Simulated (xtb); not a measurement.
# GFN1-xTB run of CH4BBrCl− (SMILES C[BH-](Cl)Br)

Aim: the vertical ionisation energy of CH4BBrCl− at GFN1-xTB, from 2 runs. 

The results are computed with xtb 6.7.1.

3 further runs of the same task are left out: 3 set aside as unsound or not needed.

## (1) The molecule

CH4BBrCl− has 8 atoms, charge -1, and is taken as a singlet. As SMILES, `C[BH-](Cl)Br`. The coordinates come from a GFN2-xTB relaxation.

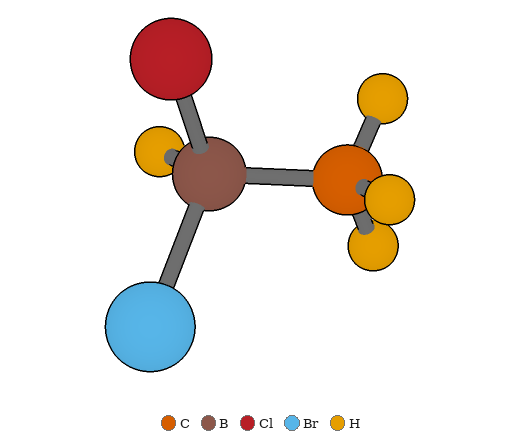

Viewed from a chosen angle; carbon orange, boron brown, chlorine red, bromine blue, hydrogen amber.

## (2) Energy and forces at GFN1-xTB

File coord:

```
$coord angs
     0.0949500     0.8815700     0.0244700  C
    -0.2308900    -0.7061800     0.0671100  B
     1.0476400    -1.5663100     1.1673300  Cl
    -0.1130900    -1.4630600    -1.8057300  Br
    -0.6200000     1.4166300    -0.6069800  H
     0.0425900     1.3270000     1.0207600  H
     1.0924400     1.0899000    -0.3687900  H
    -1.3136400    -0.9795600     0.5018200  H
$end
```

On the command line:

```sh
$ xtb --gfn 1 --chrg -1 --grad --parallel 1 -- coord > xtb.out
```

Output:

```text
* xtb version 6.7.1
[...]
          :  # basis functions                  36          :
[...]
          :  # electrons                        26          :
[...]
          :  Hamiltonian                  GFN1-xTB          :
[...]
          :  net charge                         -1          :
          :  unpaired electrons                  0          :
[...]
   *** convergence criteria satisfied after 11 iterations ***
[...]
         ::                     SUMMARY                     ::
         :::::::::::::::::::::::::::::::::::::::::::::::::::::
         :: total energy             -14.120710199917 Eh    ::
         :: gradient norm              0.033028129978 Eh/a0 ::
         :: HOMO-LUMO gap              6.150614599070 eV    ::
         ::.................................................::
         :: SCC energy               -14.202730023111 Eh    ::
         :: -> electrostatic           0.107434795256 Eh    ::
         :: repulsion energy           0.084911918602 Eh    ::
         :: dispersion energy         -0.002892095409 Eh    ::
         :: halogen bond corr.         0.000000000000 Eh    ::
         :: add. restraining           0.000000000000 Eh    ::
         :: total charge              -1.000000000000 e     ::
         :::::::::::::::::::::::::::::::::::::::::::::::::::::
[...]
        13        2.0000           -0.1825353              -4.9670 (HOMO)
        14                          0.0434957               1.1836 (LUMO)
[...]
     #   Z sym  total        # sym  WBO       # sym  WBO       # sym  WBO
 ---------------------------------------------------------------------------
     1   6      3.944 --     7      0.987     5      0.987     6      0.985
                             2      0.964
     2   5      3.491 --     1      0.964     8      0.949     4      0.889
                             3      0.676
     3  17      0.730 --     2      0.676
     4  35      0.958 --     2      0.889
     5   1      1.020 --     1      0.987
     6   1      1.014 --     1      0.985
     7   1      1.017 --     1      0.987
     8   1      0.991 --     2      0.949
 ---------------------------------------------------------------------------
[...]
          | TOTAL ENERGY              -14.120710199917 Eh   |
          | GRADIENT NORM               0.033028129978 Eh/α |
          | HOMO-LUMO GAP               6.150614599070 eV   |
           -------------------------------------------------
[...]
```

Standard error:

```text
normal termination of xtb
```

It took 0.026 s on 1 thread of Arm Neoverse V1, shared host.

## (3) Doublet neutral CH4BBrCl

File start.xyz:

```xyz
8
CH4BBrCl
C      0.09495     0.88157     0.02447
B     -0.23089    -0.70618     0.06711
Cl     1.04764    -1.56631     1.16733
Br    -0.11309    -1.46306    -1.80573
H     -0.62000     1.41663    -0.60698
H      0.04259     1.32700     1.02076
H      1.09244     1.08990    -0.36879
H     -1.31364    -0.97956     0.50182
```

On the command line:

```sh
$ xtb start.xyz --json --gfn 1 -u 1 --grad --parallel 1 > run.log 2> xtb.err
```

Output:

```text
* xtb version 6.7.1
[...]
          :  # basis functions                  36          :
[...]
          :  # electrons                        25          :
[...]
          :  Hamiltonian                  GFN1-xTB          :
[...]
          :  net charge                          0          :
          :  unpaired electrons                  1          :
[...]
   *** convergence criteria satisfied after 15 iterations ***
[...]
         ::                     SUMMARY                     ::
         :::::::::::::::::::::::::::::::::::::::::::::::::::::
         :: total energy             -13.799817791972 Eh    ::
         :: gradient norm              0.035160234363 Eh/a0 ::
         :: HOMO-LUMO gap              6.224504843760 eV    ::
         ::.................................................::
         :: SCC energy               -13.881837615166 Eh    ::
         :: -> electrostatic           0.003915752486 Eh    ::
         :: repulsion energy           0.084911918602 Eh    ::
         :: dispersion energy         -0.002892095409 Eh    ::
         :: halogen bond corr.         0.000000000000 Eh    ::
         :: add. restraining           0.000000000000 Eh    ::
         :: total charge               0.000000000000 e     ::
         :::::::::::::::::::::::::::::::::::::::::::::::::::::
[...]
        13        1.0010           -0.4372403             -11.8979 (HOMO)
        14                         -0.2084939              -5.6734 (LUMO)
[...]
     #   Z sym  total        # sym  WBO       # sym  WBO       # sym  WBO
 ---------------------------------------------------------------------------
     1   6      3.972 --     5      0.982     6      0.979     7      0.977
                             2      0.876
     2   5      3.471 --     4      0.919     1      0.876     3      0.875
                             8      0.787
     3  17      1.212 --     2      0.875     4      0.201
     4  35      1.318 --     2      0.919     3      0.201
     5   1      1.006 --     1      0.982
     6   1      1.006 --     1      0.979
     7   1      1.005 --     1      0.977
     8   1      0.982 --     2      0.787
 ---------------------------------------------------------------------------
[...]
          | TOTAL ENERGY              -13.799817791972 Eh   |
          | GRADIENT NORM               0.035160234363 Eh/α |
          | HOMO-LUMO GAP               6.224504843760 eV   |
           -------------------------------------------------
[...]
```

Standard error:

```text
normal termination of xtb
```

Run time: 0.026 s. Hardware: 1 thread of Arm Neoverse V1, shared host.

## (4) Outcome

Level: GFN1-xTB.

| quantity | value |
| --- | --- |
| singlet CH4BBrCl−: total energy | -14.12071 Eh |
| singlet CH4BBrCl−: HOMO energy | -4.97 eV |
| singlet CH4BBrCl−: LUMO energy | 1.18 eV |
| singlet CH4BBrCl−: HOMO–LUMO gap | 6.15 eV |
| singlet CH4BBrCl−: dispersion energy | -7.59 kJ/mol |
| singlet CH4BBrCl−: largest force on an atom | 1.083 eV/Å |
| doublet neutral CH4BBrCl: total energy | -13.79982 Eh |
| doublet neutral CH4BBrCl: dipole moment | 1.85 D |
| doublet neutral CH4BBrCl: HOMO energy (partly filled) | -11.90 eV |
| doublet neutral CH4BBrCl: LUMO energy | -5.67 eV |
| doublet neutral CH4BBrCl: dispersion energy | -7.59 kJ/mol |
| doublet neutral CH4BBrCl: largest force on an atom | 1.397 eV/Å |
| vertical detachment energy (to the doublet neutral) | 8.732 eV |

In words: The vertical ionisation energy comes to 8.73 eV (201 kcal/mol). The largest force (singlet CH4BBrCl−) is 1.08 eV/Å: the shape isn't a stationary point for this species at this level. xTB total energies overstate such differences by several eV unless an empirical shift is taken off; none is applied here. Mulliken charges (singlet CH4BBrCl−) run from -0.53 on Cl3 to +0.20 on B2.
